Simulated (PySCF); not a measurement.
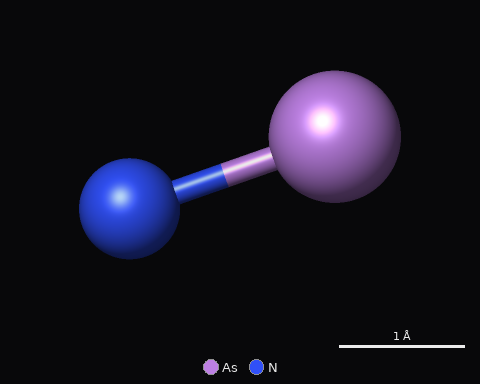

A diatomic species, drawn at its SCS-MP2/3-21G bond length. The species is neutral and a spin singlet. Program: PySCF 2.14.0; non-relativistic.

Give the equilibrium distance, the harmonic wavenumber and the dissociation energy to ground-configuration atoms with BLYP/3-21G; CCSD/3-21G; MP2/3-21G; PBE0/3-21G; SCS-MP2/3-21G; wB97X/3-21G.

The species is AsN.

```
        level  r_e (Å)  ω_e (cm⁻¹)  D_e (eV)
   BLYP/3-21G    1.671        1039      5.38
   CCSD/3-21G    1.676        1015      3.32
    MP2/3-21G    1.762         712      4.40
   PBE0/3-21G    1.644        1114      4.09
SCS-MP2/3-21G    1.741         781      4.21
  wB97X/3-21G    1.628        1165      4.13
```

The run warned: spin symmetry breaks on the stretched side.
